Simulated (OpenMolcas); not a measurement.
**Single-point calculation of CAlClFNO (part 1 of 2)**

System: CAlClFNO.
Method: CASSCF/ANO-S-VDZ, PCM solvent acetonitrile (OpenMolcas 26.06).

The geometry comes from this level: PBE0-D4/def2-TZVP.

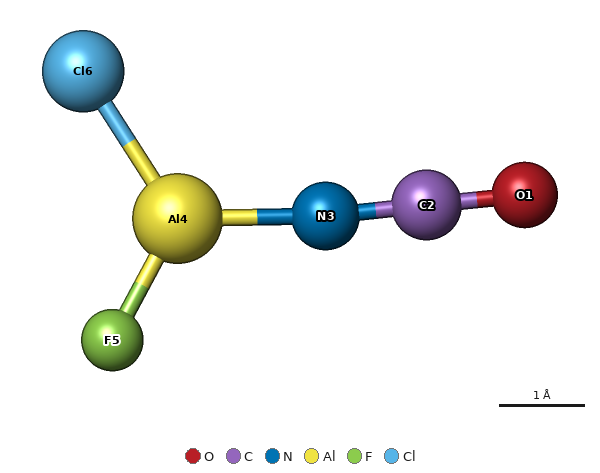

Figure 1. The structure (ball-and-stick view, seen on its broad side; atoms are numbered from 1 in the order of the input). Sticks mark near contacts.

## Input
```
* CAlClFNO CASSCF
&GATEWAY
Coord
6
angstrom
O       -1.726000      -0.301300       2.353900
C       -1.034500      -0.244700       1.421600
N       -0.321400      -0.196300       0.461800
Al       0.694800       0.033100      -0.933400
F        1.379200      -1.268200      -1.642400
Cl       1.050000       1.913400      -1.707800
Basis=ANO-S-VDZ
Group=NoSym
RF-Input
PCM-Model
Solvent=acetonitrile
End of RF-Input
&SEWARD
&RASSCF
FileOrb=$CurrDir/step2.RasOrb
Spin=1
Nactel=8 0 0
Inactive=26
Ras2=6
OrbListing=Few
OrbAppear=Compact
```

Run on 1 thread of Intel Xeon (Granite Rapids), 64 GiB of memory available, shared host.

Run as:
```bash
export MOLCAS_MEM=1860
pymolcas step3.inp > step3.log
```

## The program's output
```
--- Start Module: gateway ---

                                              &GATEWAY

                       available to each process: 1.9 GB of memory, 1 thread

++    Symmetry information:
      ---------------------

                    Character Table for C1

                             E
                    a        1  x, y, xy, Rz, z, xz, Ry, yz, Rx, I
--

++    Basis set information:
      ----------------------

      Basis set label: O.ANO-S...3S2P.

      Electronic valence basis set:
      ------------------
      Associated Effective Charge   8.000000 au
      Associated Actual Charge      8.000000 au
      Nuclear Model: Point charge

      Shell  nPrim  nBasis  Cartesian Spherical Contaminant
         s      10       3        X
         p       6       2        X

      Basis set label: C.ANO-S...3S2P.

      Electronic valence basis set:
      ------------------
      Associated Effective Charge   6.000000 au
      Associated Actual Charge      6.000000 au
      Nuclear Model: Point charge

      Shell  nPrim  nBasis  Cartesian Spherical Contaminant
         s      10       3        X
         p       6       2        X

      Basis set label: N.ANO-S...3S2P.

      Electronic valence basis set:
      ------------------
      Associated Effective Charge   7.000000 au
      Associated Actual Charge      7.000000 au
      Nuclear Model: Point charge

      Shell  nPrim  nBasis  Cartesian Spherical Contaminant
         s      10       3        X
         p       6       2        X

      Basis set label: AL.ANO-S...4S3P.

      Electronic valence basis set:
      ------------------
      Associated Effective Charge  13.000000 au
      Associated Actual Charge     13.000000 au
      Nuclear Model: Point charge

      Shell  nPrim  nBasis  Cartesian Spherical Contaminant
         s      13       4        X
         p      10       3        X

      Basis set label: F.ANO-S...3S2P.

      Electronic valence basis set:
      ------------------
      Associated Effective Charge   9.000000 au
      Associated Actual Charge      9.000000 au
      Nuclear Model: Point charge

      Shell  nPrim  nBasis  Cartesian Spherical Contaminant
         s      10       3        X
         p       6       2        X

      Basis set label: CL.ANO-S...4S3P.

      Electronic valence basis set:
      ------------------
      Associated Effective Charge  17.000000 au
      Associated Actual Charge     17.000000 au
      Nuclear Model: Point charge

      Shell  nPrim  nBasis  Cartesian Spherical Contaminant
         s      13       4        X
         p      10       3        X
--

++    Molecular structure info:
      -------------------------

                    ************************************************
                    **** Cartesian Coordinates / bohr, angstrom ****
                    ************************************************

     Center  Label                x              y              z                     x              y              z
        1      O1              -3.261667      -0.569374       4.448226             -1.726000      -0.301300       2.353900
        2      C2              -1.954922      -0.462416       2.686435             -1.034500      -0.244700       1.421600
        3      N3              -0.607358      -0.370953       0.872676             -0.321400      -0.196300       0.461800
        4      AL4              1.312982       0.062550      -1.763870              0.694800       0.033100      -0.933400
        5      F5               2.606310      -2.396551      -3.103686              1.379200      -1.268200      -1.642400
        6      CL6              1.984212       3.615802      -3.227274              1.050000       1.913400      -1.707800

                    ***************************************
                    *    InterNuclear Distances / bohr    *
                    ***************************************

               1 O1            2 C2            3 N3            4 AL4           5 F5            6 CL6
    1 O1       0.000000
    2 C2       2.196118        0.000000
    3 N3       4.457498        2.261419        0.000000
    4 AL4      7.740600        5.546170        3.290441        0.000000
    5 F5       9.736689        7.620447        5.499287        3.084636        0.000000
    6 CL6     10.195502        8.192716        6.278538        3.900987        6.045715        0.000000

                    *******************************************
                    *    InterNuclear Distances / angstrom    *
                    *******************************************

               1 O1            2 C2            3 N3            4 AL4           5 F5            6 CL6
    1 O1       0.000000
    2 C2       1.162136        0.000000
    3 N3       2.358807        1.196691        0.000000
    4 AL4      4.096149        2.934907        1.741227        0.000000
    5 F5       5.152434        4.032567        2.910098        1.632319        0.000000
    6 CL6      5.395227        4.335399        3.322459        2.064314        3.199254        0.000000

                    **************************************
                    *    Valence Bond Angles / degree    *
                    **************************************
                          Atom centers                 Phi
                      1 O1       2 C2       3 N3       179.52
--

            Nuclear Potential Energy            298.71665650 au

--- Stop Module: gateway /rc=_RC_ALL_IS_WELL_ ---

--- Start Module: seward ---

                                              &SEWARD

                       available to each process: 1.9 GB of memory, 1 thread

               SEWARD will generate:
                  Multipole Moment integrals up to order  2
                  Kinetic Energy integrals
                  Nuclear Attraction integrals (point charge)
                  One-Electron Hamiltonian integrals
                  Velocity integrals
                  Reaction Field integrals (PCM)
                  Orbital angular momentum around (  0.5709   0.5104  -0.8443 )
                  Velocity quadrupole around (  0.5709   0.5104  -0.8443 )
                  Two-Electron Repulsion integrals

                   Integrals are discarded if absolute value <: 1.00E-14
                   Integral cutoff threshold is set to       <: 1.00E-16

            Nuclear Potential Energy            298.71665650 au

      Basis set specifications :
      Symmetry species         a
      Basis functions           62

--- Stop Module: seward /rc=_RC_ALL_IS_WELL_ ---
--- Module seward spent 1 second ---

--- Start Module: rasscf ---

                                              &RASSCF

                       available to each process: 1.9 GB of memory, 1 thread

      Header of the ONEINT file:
      --------------------------

      OrdInt status: non-squared

      Cartesian coordinates in angstrom:
      -----------------------------------------------------
      No.  Label        X            Y            Z
      -----------------------------------------------------
       1   O1        -1.72600000  -0.30130000   2.35390000
       2   C2        -1.03450000  -0.24470000   1.42160000
       3   N3        -0.32140000  -0.19630000   0.46180000
       4   AL4        0.69480000   0.03310000  -0.93340000
       5   F5         1.37920000  -1.26820000  -1.64240000
       6   CL6        1.05000000   1.91340000  -1.70780000
      -----------------------------------------------------
      Nuclear repulsion energy =  298.71665650

++    Wave function specifications:
      -----------------------------

      Number of closed shell electrons          52
      Number of electrons in active shells       8
      Max number of holes in RAS1 space          0
      Max nr of electrons in RAS3 space          0
      Number of inactive orbitals               26
      Number of active orbitals                  6
      Number of secondary orbitals              30
      Spin quantum number                      0.0
      State symmetry                             1
--

++    Orbital specifications:
      -----------------------

      Symmetry species                           1
                                                 a
      Frozen orbitals                            0
      Inactive orbitals                         26
      Active orbitals                            6
      RAS1 orbitals                              0
      RAS2 orbitals                              6
      RAS3 orbitals                              0
      Secondary orbitals                        30
      Deleted orbitals                           0
      Number of basis functions                 62
--

++    CI expansion specifications:
      ----------------------------

      Number of CSFs                           105
      Number of spin combinations              120
      Number of determinants                   225
      Number of root(s) required                 1
      Root chosen for geometry opt.              1
      CI root used                               1

      highest root included in the CI            1
      max. size of the explicit Hamiltonian    105
--

++    Optimization specifications:
      ----------------------------

      RASSCF algorithm: Conventional
      Maximum number of macro iterations       200
      Maximum number of SX iterations          100
      Threshold for RASSCF energy            1.000E-08
      Threshold for max MO rotation          1.000E-01
      Threshold for max BLB element          1.000E-04
      Level shift parameter                  5.000E-01
      Make Quasi-Newton update

      Polarizable Continuum Model (PCM) activated
      Solvent: acetonitrile
      Version: Dielectric
      Average area for surface element on the cavity boundary: 0.4000 angstrom^2
      Minimum radius for added spheres: 0.2000 angstrom
      Calculation type: equilibrium

      Reaction field from state:            1
--

      The MO-coefficients are taken from the file:
      step2.RasOrb
      Title: RASSCF average (pseudo-natural) orbitals

      Total molecular charge    0.00

      ************************************************************************************************************************
      *                                            Wave function control section                                             *
      ************************************************************************************************************************

                                         RASSCF iterations: Energy and convergence statistics
                                         ----------------------------------------------------

          iter iter root      energy       change     param      element    value   shift minimum  type update hh:mm:ss
 Nr of preliminary CI iterations:   1
        1   1   30    1  -968.22221680    0.00E+00  -2.61E-02   29  38 1 -4.02E-02*  0.00   0.00    SX    NO    0:00:00
        2   1   30    1  -968.22921634   -7.00E-03* -3.71E-02   20  52 1  1.04E-02*  0.00   0.00    SX    NO    0:00:00
        3   1   23    1  -968.23027818   -1.06E-03* -3.06E-02   26  37 1  6.71E-03*  0.00   0.00    SX    NO    0:00:00
        4   1   26    1  -968.23038793   -1.10E-04*  1.64E-02   20  52 1  7.12E-03*  0.00   0.00    SX    NO    0:00:00
        5   1   29    1  -968.23060496   -2.17E-04* -1.37E-02   20  52 1 -4.63E-03*  0.00   0.75    QN   YES    0:00:00
        6   1   29    1  -968.23065027   -4.53E-05*  2.00E-02   26  37 1 -2.73E-03*  0.00   0.73    QN   YES    0:00:00
        7   1   23    1  -968.23069151   -4.12E-05*  1.02E-02   27  42 1  9.26E-04*  0.00   1.53    LS   YES    0:00:00
        8   1   23    1  -968.23070298   -1.15E-05*  1.87E-02   26  37 1 -1.09E-03*  0.00   1.25    QN   YES    0:00:00
        9   1   23    1  -968.23071586   -1.29E-05* -5.11E-03   27  51 1 -5.51E-04*  0.00   0.88    QN   YES    0:00:00
       10   1   23    1  -968.23071673   -8.63E-07* -1.69E-03   26  37 1 -1.33E-03*  0.00   0.65    QN   YES    0:00:00
       11   1   23    1  -968.23071871   -1.99E-06*  1.71E-03   15  61 1  8.43E-04*  0.00   1.05    QN   YES    0:00:00
       12   1   20    1  -968.23072073   -2.02E-06*  1.73E-03   26  37 1 -4.19E-04*  0.00   1.22    QN   YES    0:00:00
       13   1   19    1  -968.23072197   -1.23E-06* -9.51E-04   30  54 1  1.67E-04*  0.00   1.04    QN   YES    0:00:00
       14   1   19    1  -968.23072222   -2.51E-07* -1.61E-01*  26  37 1 -2.04E-04*  0.00   1.15    QN   YES    0:00:00
       15   1   47    1  -968.22926624    1.46E-03* -8.02E-02   20  60 1  2.10E-02*  0.00   0.03    LS   YES    0:00:00
       16   1   33    1  -968.23035921   -1.09E-03* -8.51E-02   30  54 1 -9.93E-03*  0.00   2.50    LS   YES    0:00:00
       17   1   17    1  -968.23071173   -3.53E-04* -3.47E-02   26  37 1 -5.25E-03*  0.00   0.84    QN   YES    0:00:00
       18   1   23    1  -968.23067405    3.77E-05* -1.51E-02   20  60 1  4.76E-03*  0.00   0.35    LS   YES    0:00:00
       19   1   23    1  -968.23071051   -3.65E-05* -2.11E-02   20  59 1  1.10E-03*  0.00   2.50    LS   YES    0:00:00
       20   1   23    1  -968.23071967   -9.16E-06* -1.46E-02   20  52 1  1.72E-03*  0.00   0.73    QN   YES    0:00:00
       21   1   21    1  -968.23071949    1.85E-07* -5.35E-03   20  60 1  1.43E-03*  0.00   0.47    LS   YES    0:00:00
       22   1   19    1  -968.23072206   -2.57E-06*  1.21E-03   17  59 1  3.10E-04*  0.00   0.99    QN   YES    0:00:00
       23   1   19    1  -968.23072217   -1.10E-07*  5.10E-03   20  59 1  3.06E-04*  0.00   1.16    QN   YES    0:00:00
       24   1   23    1  -968.23072194    2.22E-07*  9.62E-04   30  54 1 -6.64E-04*  0.00   0.42    SX   YES    0:00:00
       25   1   21    1  -968.23072248   -5.38E-07*  1.47E-03   15  61 1 -1.35E-04*  0.00   0.90    QN   YES    0:00:00
       26   1   19    1  -968.23072258   -9.33E-08*  8.65E-04   17  59 1  4.05E-05   0.00   1.59    LS   YES    0:00:00
       27   1   19    1  -968.23072259   -1.58E-08*  2.58E-03   30  54 1 -8.63E-05   0.00   1.03    QN   YES    0:00:00
       28   1   17    1  -968.23072262   -2.35E-08*  6.55E-03   15  61 1  3.23E-05   0.00   1.73    QN   YES    0:00:00
       29   1   21    1  -968.23072264   -2.64E-08* -9.32E-03   30  54 1  3.46E-05   0.00   1.30    QN   YES    0:00:00
       30   1   20    1  -968.23072267   -3.05E-08* -1.91E-01*  30  54 1  7.80E-05   0.00   1.80    QN   YES    0:00:00
       31   1   40    1  -968.23072426   -1.59E-06* -1.68E-01*  20  59 1 -9.04E-04*  0.00   2.50    LS   YES    0:00:00
       32   1   44    1  -968.23073183   -7.56E-06* -1.56E-01*  30  54 1  1.51E-03*  0.00   2.50    LS   YES    0:00:00
       33   1   43    1  -968.23075176   -1.99E-05* -1.52E-01*  30  54 1  2.14E-03*  0.00   2.50    QN   YES    0:00:00
       34   1   43    1  -968.23073275    1.90E-05* -1.15E-01*  30  54 1  1.47E-03*  0.00  -0.50    LS   YES    0:00:00
       35   1   43    1  -968.23074551   -1.28E-05* -1.21E-01*  30  54 1  1.97E-03*  0.00   2.50    LS   YES    0:00:00
       36   1   39    1  -968.23076971   -2.42E-05* -1.43E-01*  30  54 1  2.51E-03*  0.00   2.50    QN   YES    0:00:00
       37   1   43    1  -968.23074162    2.81E-05* -1.09E-01*  30  54 1  1.64E-03*  0.00  -0.50    LS   YES    0:00:00
       38   1   40    1  -968.23076121   -1.96E-05* -1.16E-01*  30  54 1  2.30E-03*  0.00   2.50    LS   YES    0:00:00
       39   1   39    1  -968.23079589   -3.47E-05* -1.25E-01*  30  54 1  3.02E-03*  0.00   2.50    QN   YES    0:00:00
       40   1   43    1  -968.23075384    4.21E-05* -9.76E-02   30  54 1  1.75E-03*  0.00  -0.50    LS   YES    0:00:00
       41   1   39    1  -968.23078434   -3.05E-05* -1.06E-01*  30  54 1  2.73E-03*  0.00   2.50    LS   YES    0:00:00
       42   1   38    1  -968.23083722   -5.29E-05* -7.22E-02   30  54 1  3.84E-03*  0.00   2.50    QN   YES    0:00:00
       43   1   40    1  -968.23077525    6.20E-05* -5.78E-02   30  54 1  1.83E-03*  0.00  -0.50    LS   YES    0:00:00
       44   1   38    1  -968.23082181   -4.66E-05* -6.38E-02   30  54 1  3.42E-03*  0.00   2.50    LS   YES    0:00:00
       45   1   35    1  -968.23090318   -8.14E-05*  7.84E-02   30  54 1  5.33E-03*  0.00   2.50    QN   YES    0:00:00
       46   1   38    1  -968.23082840    7.48E-05*  5.69E-02   30  54 1  2.39E-03*  0.00  -0.50    LS   YES    0:00:00
       47   1   37    1  -968.23087931   -5.09E-05*  1.68E-01*  30  54 1  4.47E-03*  0.00   2.50    QN   YES    0:00:00
```

The OpenMolcas run behind this (6 atoms in its input) took 39 s of wall time on one thread of Intel Xeon 6975P-C (Granite Rapids). The machine was shared, so the time is rough.
